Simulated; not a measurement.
Single-point calculation, with input and output: Si3H8

- system: Si3H8, SMILES [SiH3][SiH2][SiH3]
- method: B2PLYP/aug-cc-pVDZ, RKS

The geometry comes from this level: PBE0-D4/def2-TZVP.

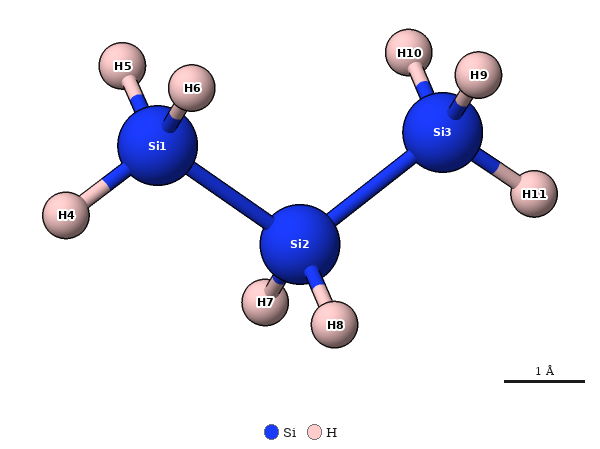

Figure 1. The structure (ball-and-stick view, seen at a tilt; atoms are numbered from 1 in the order of the input).

### The input
```yaml
crystal:
  periodic: [false, false, false]
  atoms:
    - symbol: Si
      position_ang: [-1.292570, 1.366730, -0.525270]
    - symbol: Si
      position_ang: [-0.462570, -0.807300, -0.296320]
    - symbol: Si
      position_ang: [1.631930, -0.774400, 0.742750]
    - symbol: H
      position_ang: [-2.625850, 1.367720, -1.185120]
    - symbol: H
      position_ang: [-0.354030, 2.180440, -1.344070]
    - symbol: H
      position_ang: [-1.422540, 2.000090, 0.814640]
    - symbol: H
      position_ang: [-0.343400, -1.440160, -1.640160]
    - symbol: H
      position_ang: [-1.410380, -1.620800, 0.516390]
    - symbol: H
      position_ang: [1.515950, -0.154940, 2.090430]
    - symbol: H
      position_ang: [2.583820, 0.031780, -0.068050]
    - symbol: H
      position_ang: [2.179610, -2.149160, 0.894770]
basis:
  gaussian:
    orbitals: aug-cc-pVDZ
    final_grid: {core_spheres: 4, valence_spheres: 3, degree: 11}
output: {orbitals: {seedname: orbitals}}
hamiltonian: {xc: {name: B2PLYP}}
```

Run as:
```bash
dft run job.yaml --threads 1 --pin off --max-ram 3480MiB --events-out events.jsonl --progress --plain --runs-dir runs
```

### What the program printed
```
Functional definition: B2PLYP
  name "B2PLYP"
  parameter a = 0.53
  parameter c = 0.27
  exchange = (1 - a)*b88_x + a*exact_x
  correlation = (1 - c)*lyp_c + c*(mp2_os + mp2_ss)
1504 factors; integrals over basis functions are off by at most 8.2e-4 eV
mean field evaluation 1: about -23748.2436 eV, gradient 1.1e1 eV
mean field evaluation 2: about -23748.3179 eV, gradient 1.1e1 eV
mean field evaluation 4: about -23748.8701 eV, gradient 1.1e0 eV
mean field evaluation 8: about -23748.8758 eV, gradient 5.5e-3 eV
mean field -23748.87583707 eV, -872.7550894462 hartree, gradient 6.1e-6 eV, S^2 0.000000; 0 other end points of the search recorded, 0 dependent functions left out
15 core orbitals not correlated: weight in the atoms' cores, before any rotation towards them, 1.000 or more for the frozen orbitals, at most 0.000 for the correlated occupied ones
reference -23748.87603910 eV, -872.7550968706 hartree; 10, 10 occupied and 128, 128 virtual orbitals, 1504 factors
second order -11.21884841 eV of doubles, -0.00000000 eV of singles
Total energy: -23751.90512817 eV, -872.8664138408 hartree
```

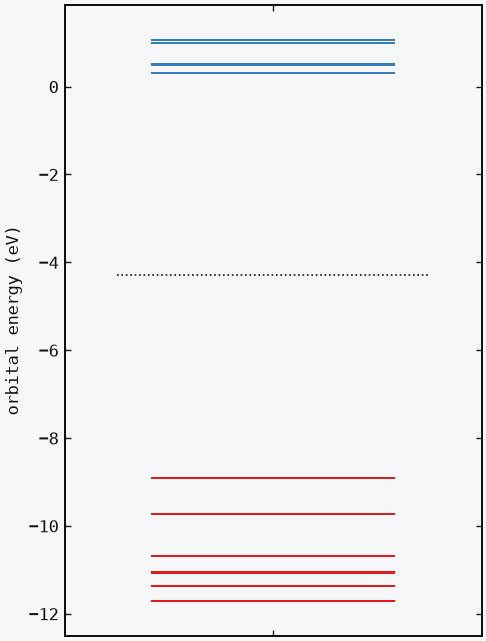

Figure 2. Orbital energies near the frontier; the dotted line parts filled from empty levels, and levels within 0.02 eV of each other stand side by side. Highest filled −8.91 eV, lowest empty 0.32 eV, 9.23 eV apart.

### Summary

| quantity | value |
| --- | --- |
| outcome | converged |
| total energy | −872.866414 hartree |
| SCF energy | −872.755097 hartree |
| basis functions | 153 |
| SCF solution under orbital rotations | stable |
| HOMO | −8.91 eV |
| LUMO | 0.32 eV |
| hardware | 1 thread of Arm Neoverse V2, 24 GiB of memory available, shared host |
| wall time | 6.6 s |
| peak memory | 0.36 GiB |
